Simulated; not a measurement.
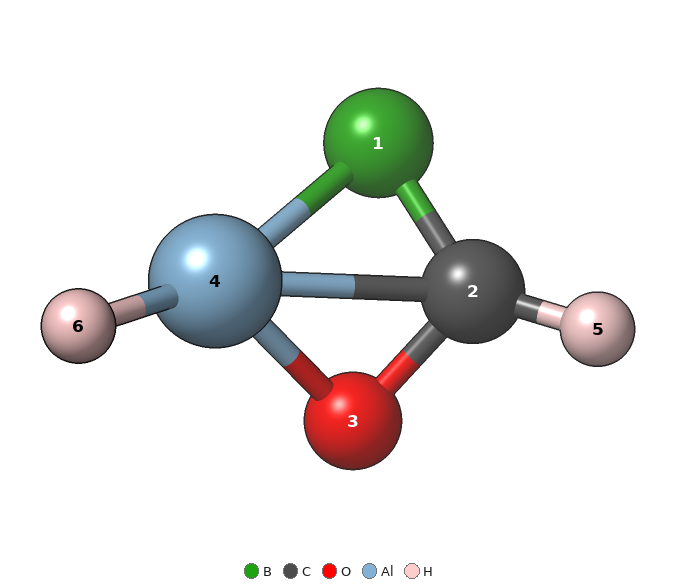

The computed structure is the end point of a PBE0-D4/def2-TZVP optimisation. No frequency run is at hand to confirm it as a minimum.

List the bonds and their lengths.

```tsv
bond	length (Å)
B1–C2	1.453
B1–Al4	2.019
C2–O3	1.408
C2–Al4	2.156
C2–H5	1.085
O3–Al4	1.776
Al4–H6	1.568
```

Cost: the PBE0-D4/def2-TZVP run behind this (6 atoms in its input) took 60 s (wall time) on 2 threads of Arm Neoverse V2. The host was shared, so the time is rough. The program was a development build.
